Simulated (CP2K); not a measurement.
**doublet C2H5O at 5 levels**

Wanted: a comparison of 5 runs (UHF/3-21G, AM1, GFN2-xTB, PM3, PM6) of doublet C2H5O. 

The results are computed with CP2K 2026.2.

3 further runs of the same task are left out: 2 that didn't finish, 1 set aside as unsound or not needed.

## Step 1: The structure to begin with

C2H5O has 8 atoms, charge 0, and is taken as a doublet. As SMILES of the parent species, `CC[O-]`. Geometry: relaxed at PBE0-D4/def2-TZVPD. That shape belongs to the parent species and isn't relaxed for this state.

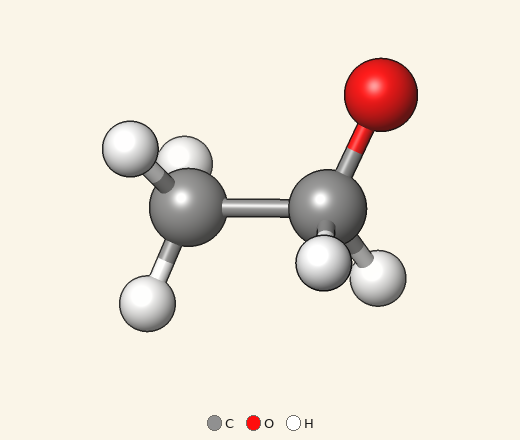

The structure, seen from a chosen angle (carbon grey, oxygen red, hydrogen white).

## Step 2: A single-point energy at UHF/3-21G (run 1)

Input file qs.inp:

```
&GLOBAL
   PROJECT_NAME qs
   RUN_TYPE ENERGY
   PRINT_LEVEL MEDIUM
&END GLOBAL

&FORCE_EVAL
   METHOD Quickstep
   &DFT
      BASIS_SET_FILE_NAME ./3_21g.basis
      POTENTIAL_FILE_NAME POTENTIAL
      MULTIPLICITY 2
      UKS T
      &QS
         METHOD GAPW
         EPS_DEFAULT 1.0E-10
      &END QS
      &MGRID
         CUTOFF 280
         REL_CUTOFF 50
         NGRIDS 4
      &END MGRID
      ! isolated system
      &POISSON
         PERIODIC NONE
         POISSON_SOLVER WAVELET
      &END POISSON
      ! self-consistent field
      &SCF
         SCF_GUESS ATOMIC
         EPS_SCF 1.0E-07
         MAX_SCF 100
         ADDED_MOS 3
         &DIAGONALIZATION
            ALGORITHM STANDARD
         &END DIAGONALIZATION
         &MIXING
            METHOD DIRECT_P_MIXING
            ALPHA 0.4
         &END MIXING
      &END SCF
      ! functional
      &XC
         &XC_FUNCTIONAL NONE
         &END XC_FUNCTIONAL
         &HF
            FRACTION 1
            &SCREENING
               EPS_SCHWARZ 1.0E-10
            &END SCREENING
            &MEMORY
               MAX_MEMORY 1050
            &END MEMORY
         &END HF
      &END XC
      &PRINT
         &MOMENTS
            PERIODIC F
            REFERENCE COM
            MAX_MOMENT 1
         &END MOMENTS
         &MO ON
            ENERGIES T
            OCCUPATION_NUMBERS T
            NDIGITS 6
            &EACH
               QS_SCF 0
            &END EACH
            ADD_LAST NUMERIC
         &END MO
         &LOWDIN ON
         &END LOWDIN
         &HIRSHFELD OFF
         &END HIRSHFELD
      &END PRINT
   &END DFT
   &SUBSYS
      ! vacuum box
      &CELL
         ABC 13.2 13.2 13.2
         PERIODIC NONE
      &END CELL
      &COORD
         C      6.042970     7.182730     6.358175
         C      6.939240     6.032860     6.878135
         O      8.180110     6.395770     7.169435
         H      5.019890     6.841010     6.127375
         H      6.487050     7.613350     5.452395
         H      5.990960     7.977350     7.112485
         H      6.853120     5.222650     6.083855
         H      6.355870     5.587380     7.747605
      &END COORD
      &KIND C
         BASIS_SET 3-21G
         POTENTIAL ALL
         LEBEDEV_GRID 194
         RADIAL_GRID 100
      &END KIND
      &KIND O
         BASIS_SET 3-21G
         POTENTIAL ALL
         LEBEDEV_GRID 194
         RADIAL_GRID 100
      &END KIND
      &KIND H
         BASIS_SET 3-21G
         POTENTIAL ALL
         LEBEDEV_GRID 194
         RADIAL_GRID 100
      &END KIND
   &END SUBSYS
&END FORCE_EVAL
```

The run is started by

```console
$ OMP_NUM_THREADS=1 cp2k.psmp qs.inp > qs.out
```

What it wrote:

```text
CP2K| version string:                                       CP2K version 2026.2
[...]
 GLOBAL| Method name                                                        CP2K
[...]
 GLOBAL| Run type                                                         ENERGY
[...]
 DFT| Spin unrestricted (spin-polarized) Kohn-Sham calculation               UKS
 DFT| Multiplicity                                                             2
[...]
 DFT| Charge                                                                   0
[...]
 QS| Method:                                                                GAPW
[...]
 QS| Density cutoff [a.u.]:                                                140.0
[...]
 QS| Relative density cutoff [a.u.]:                                        25.0
[...]
                             - Atoms:                                          8
[...]
                             - Spherical basis functions:                     37
[...]
 Number of electrons:                                                         13
[...]
     1 P_Mix/Diag. 0.40E+00    1.8     0.27858141      -153.2405562071 -1.53E+02
[...]
    22 DIIS/Diag.  0.96E-07    1.4     0.00000004      -152.6011752444 -1.99E-13
  *** SCF run converged in    22 steps ***
[...]
  Overlap energy of the core charge distribution:               0.00000272124406
  Self energy of the core charge distribution:               -138.18798326031791
  Core Hamiltonian energy:                                    -18.02761111548019
  Hartree energy:                                              47.28371099262737
  Exchange-correlation energy:                                  0.00000000000000
  Hartree-Fock Exchange energy:                               -20.28578939358141
[...]
 ENERGY| Total FORCE_EVAL ( QS ) energy [hartree]           -152.601175244353300
[...]
```

Wall time 33 s (1 thread of Arm Neoverse V2, shared host); peak memory 0.91 GiB.

## Step 3: A single-point energy at AM1 (run 2)

Input file calc.inp:

```
&GLOBAL
  PROJECT_NAME calc
  RUN_TYPE ENERGY
  PRINT_LEVEL MEDIUM
&END GLOBAL

&FORCE_EVAL
  METHOD QUICKSTEP
  &DFT
    MULTIPLICITY 2
    UNRESTRICTED_KOHN_SHAM T
    &QS
      METHOD AM1
      EPS_DEFAULT 1.0E-10
      &SE
        &COULOMB
          CUTOFF [angstrom] 50
          RC_RANGE [angstrom] 0
        &END COULOMB
        &EXCHANGE
          CUTOFF [angstrom] 50
          RC_RANGE [angstrom] 0
        &END EXCHANGE
      &END SE
    &END QS
    # cluster boundary conditions
    &POISSON
      PERIODIC NONE
      POISSON_SOLVER ANALYTIC
    &END POISSON
    &SCF
      SCF_GUESS ATOMIC
      EPS_SCF 1.0E-07
      MAX_SCF 150
      ADDED_MOS 8
      &DIAGONALIZATION
        ALGORITHM STANDARD
      &END DIAGONALIZATION
      &MIXING
        METHOD DIRECT_P_MIXING
        ALPHA 0.4
      &END MIXING
    &END SCF
    &PRINT
      &MOMENTS
        PERIODIC F
        REFERENCE COM
        MAX_MOMENT 1
      &END MOMENTS
      &MO ON
        ENERGIES T
        OCCUPATION_NUMBERS T
        NDIGITS 6
        &EACH
          QS_SCF 0
        &END EACH
        ADD_LAST NUMERIC
      &END MO
      &HIRSHFELD OFF
      &END HIRSHFELD
    &END PRINT
  &END DFT
  &SUBSYS
    # box in angstrom
    &CELL
      ABC 19.2 18.8 18.3
      PERIODIC NONE
    &END CELL
    &COORD
      C     -0.440680     0.576090    -0.258010
      C      0.455590    -0.573780     0.261950
      O      1.696460    -0.210870     0.553250
      H     -1.463760     0.234370    -0.488810
      H      0.003400     1.006710    -1.163790
      H     -0.492690     1.370710     0.496300
      H      0.369470    -1.383990    -0.532330
      H     -0.127780    -1.019260     1.131420
    &END COORD
    &TOPOLOGY
      &CENTER_COORDINATES
      &END CENTER_COORDINATES
    &END TOPOLOGY
  &END SUBSYS
&END FORCE_EVAL
```

The run is started by

```console
$ OMP_NUM_THREADS=1 cp2k.psmp -i calc.inp -o calc.out
```

What it wrote:

```text
CP2K| version string:                                       CP2K version 2026.2
[...]
 GLOBAL| Method name                                                        CP2K
[...]
 GLOBAL| Run type                                                         ENERGY
[...]
 *** WARNING in qs_environment.F:2210 :: More added MOs requested than     ***
 *** available. The full set of unoccupied MOs will be used. Use           ***
 *** 'ADDED_MOS -1' to always use all available MOs and to get rid of this ***
[...]
                             - Atoms:                                          8
[...]
                             - Spherical basis functions:                     17
[...]
 Number of electrons:                                                         10
[...]
     1 P_Mix/Diag. 0.40E+00    0.0     0.38206939       -18.5192644904 -1.85E+01
[...]
    25 DIIS/Diag.  0.42E-07    0.0     0.00000006       -23.6649426285 -3.84E-13
  *** SCF run converged in    25 steps ***
  Core-core repulsion energy [eV]:                           1001.84384206806578
  Core Hamiltonian energy [eV]:                             -1015.51960192618355
  Two-electron integral energy [eV]:                        -1260.56015589955518
  Electronic energy [eV]:                                   -1645.79967987596115
  Total energy [eV]:                                         -643.95583780789548
  Atomic reference energy [eV]:                               643.41372975280422
  Heat of formation [kcal/mol]:                               -12.50130972496501
[...]
 SE_DIPOLE| Moment [Debye]          1.82972735       0.83983007       0.36274147
 SE_DIPOLE| Derivative [a.u.]       0.00000000       0.00000000       0.00000000
 ENERGY| Total FORCE_EVAL ( QS ) energy [hartree]            -23.664942628514687
[...]
```

Run time: 0.24 s. Hardware: 1 thread of Arm Neoverse V2, shared host.

Runs 3 to 4 aren't shown in full; the table further down has their settings and results.

## Step 4: The energy at PM6 (run 5)

Input file molecule.xyz:

```xyz
8

C     -0.440680     0.576090    -0.258010
C      0.455590    -0.573780     0.261950
O      1.696460    -0.210870     0.553250
H     -1.463760     0.234370    -0.488810
H      0.003400     1.006710    -1.163790
H     -0.492690     1.370710     0.496300
H      0.369470    -1.383990    -0.532330
H     -0.127780    -1.019260     1.131420
```

Input file qs.inp:

```
&FORCE_EVAL
   METHOD QS
   &DFT
      CHARGE 0
      MULTIPLICITY 2
      UKS T
      &QS
         METHOD PM6
         EPS_DEFAULT 1.0E-10
         &SE
            &COULOMB
               CUTOFF [angstrom] 50
               RC_RANGE [angstrom] 0
            &END COULOMB
            &EXCHANGE
               CUTOFF [angstrom] 50
               RC_RANGE [angstrom] 0
            &END EXCHANGE
         &END SE
      &END QS
      &POISSON
         PERIODIC NONE
         POISSON_SOLVER ANALYTIC
      &END POISSON
      &SCF
         SCF_GUESS ATOMIC
         EPS_SCF 1.0E-06
         MAX_SCF 150
         &DIAGONALIZATION
            ALGORITHM STANDARD
         &END DIAGONALIZATION
         &MIXING
            METHOD DIRECT_P_MIXING
            ALPHA 0.4
         &END MIXING
      &END SCF
      &PRINT
         &MOMENTS
            PERIODIC F
            REFERENCE COM
            MAX_MOMENT 1
         &END MOMENTS
         &MO ON
            ENERGIES T
            OCCUPATION_NUMBERS T
            NDIGITS 6
            &EACH
               QS_SCF 0
            &END EACH
            ADD_LAST NUMERIC
         &END MO
         &HIRSHFELD OFF
         &END HIRSHFELD
      &END PRINT
   &END DFT
   &SUBSYS
      &CELL
         ABC [angstrom] 11.2 10.8 10.3
         PERIODIC NONE
      &END CELL
      &TOPOLOGY
         COORD_FILE_NAME molecule.xyz
         COORD_FILE_FORMAT XYZ
         &CENTER_COORDINATES
         &END CENTER_COORDINATES
      &END TOPOLOGY
   &END SUBSYS
&END FORCE_EVAL
&GLOBAL
   PROJECT_NAME qs
   RUN_TYPE ENERGY
   PRINT_LEVEL MEDIUM
&END GLOBAL
```

The run is started by

```console
$ OMP_NUM_THREADS=1 cp2k.psmp qs.inp > qs.out
```

What it wrote:

```text
CP2K| version string:                                       CP2K version 2026.2
[...]
 GLOBAL| Method name                                                        CP2K
[...]
 GLOBAL| Run type                                                         ENERGY
[...]
                             - Atoms:                                          8
[...]
                             - Spherical basis functions:                     17
[...]
 Number of electrons:                                                         10
[...]
     1 P_Mix/Diag. 0.40E+00    0.0     0.37776738       -17.2484603483 -1.72E+01
[...]
    22 DIIS/Diag.  0.19E-06    0.0     0.00000029       -22.1468812018 -7.33E-12
  *** SCF run converged in    22 steps ***
  Core-core repulsion energy [eV]:                           1008.11556851310559
  Core Hamiltonian energy [eV]:                              -979.13688240744762
  Two-electron integral energy [eV]:                        -1263.25194342942996
  Electronic energy [eV]:                                   -1610.76285412216248
  Total energy [eV]:                                         -602.64728560905712
  Atomic reference energy [eV]:                               602.46565475280431
  Heat of formation [kcal/mol]:                                -4.18850738022014
[...]
 SE_DIPOLE| Moment [Debye]          2.18700804       0.92987691       0.44976610
 SE_DIPOLE| Derivative [a.u.]       0.00000000       0.00000000       0.00000000
 ENERGY| Total FORCE_EVAL ( QS ) energy [hartree]            -22.146881201848746
[...]
```

It took 0.24 s on 1 thread of Arm Neoverse V2, shared host.

## Step 5: The series

| run | level | scheme | iteration cap | energy (Eh) | dipole moment (D) | HOMO energy (eV) | LUMO energy (eV) | wall time |
| --- | --- | --- | --- | --- | --- | --- | --- | --- |
| 1 | UHF/3-21G | GAPW | 100 | -152.601175 | 1.99 | -11.21 | 3.38 | 33 s |
| 2 | AM1 | – | 150 | -23.664943 | 2.05 | -10.74 | -0.72 | 0.24 s |
| 3 | GFN2-xTB | – | 150 | -10.797929 | 2.69 | -10.79 | -10.62 | 0.24 s |
| 4 | PM3 | – | 30 | -22.285322 | 1.91 | – | – | 0.79 s |
| 5 | PM6 | – | 150 | -22.146881 | 2.42 | -9.39 | – | 0.24 s |

## Step 6: Summary of results

| quantity | value |
| --- | --- |
| run 5: total energy | -22.14688 Eh |
| run 5: dipole moment | 2.42 D |
| run 5: HOMO energy (highest over α and β) | -9.39 eV |
| run 5: heat of formation | -4.2 kcal/mol |

The dipole moment (its size) runs from 1.91 D (PM3) to 2.69 D (GFN2-xTB). Some of these are taken from atomic charges alone. Force-field and semi-empirical energies have zeros of their own, so their totals don't compare. All runs together took 35 s, the longest 33 s.
